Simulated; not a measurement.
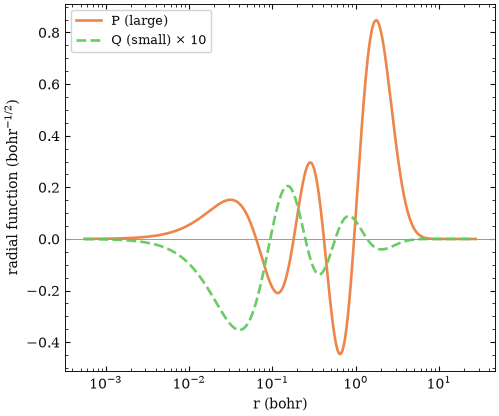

The thorium ion Th⁺ in the configuration [Rn] 5f1 6d1 6f1 (5f5/2: 1, 6d3/2: 1, 6f5/2: 1). All numbers are computed, not measured: Dirac Kohn-Sham, PBE, spin-unpolarised, spherical densities, finite nucleus (the in-house radial solver).

The plot shows the large and small radial components of one occupied spinor.

Q: Which spinor (n, l, j) is it?

Answer: It is 6p3/2. The spinor has κ = −2: the large component has l = 1 and 4 radial nodes (r = 0.0640, 0.180, 0.416 and 0.956 bohr), the small one has l = 2. The small component carries 0.016 % of the norm; ⟨r⟩ = 1.97 bohr and the eigenvalue is −28.4 eV. The nodes of P give n − l − 1 and its extent picks the shell; Q has as many nodes as P for κ < 0 and one more for κ > 0.

Run time: the run behind this took 0.29 s of wall time on one thread (processor not recorded).
